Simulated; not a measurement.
# Layer-resolved density of states of In₂Se₂ bilayer

The density of states of In₂Se₂ bilayer, projected onto the atoms of each layer (RPBE-D3(BJ), 12 × 12 k-points in the plane). Symbols along the top name the layers, the dashed line is the valence edge. The brightest or darkest 1 % of values share one colour.

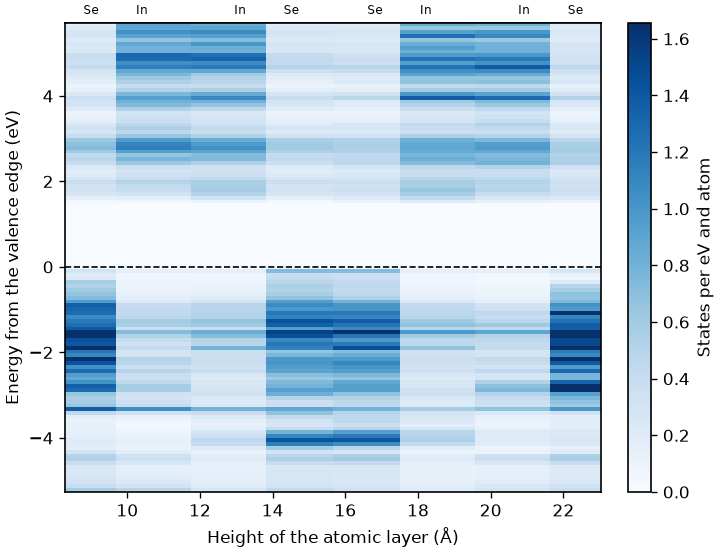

On this mesh of k-points the gap is 1.52 eV, and no layer has states in it. In the top 1 eV of the valence band the Se layers at 9.0 and 14.5 Å have the most states per atom (0.62 per eV), in the lowest 1 eV of the conduction band the In layer at 18.2 Å (0.53). Spin–orbit coupling is left out. The sheet is a model: the run doesn't tell whether it can be made.

Values given without a source come from calculations.

The run (SCF, bands and DOS, RPBE-D3(BJ), InSe, 8 atoms, k-mesh 12×12×1, cutoff 420 eV) took 27 s on 8 threads of Arm Neoverse V2, shared host.
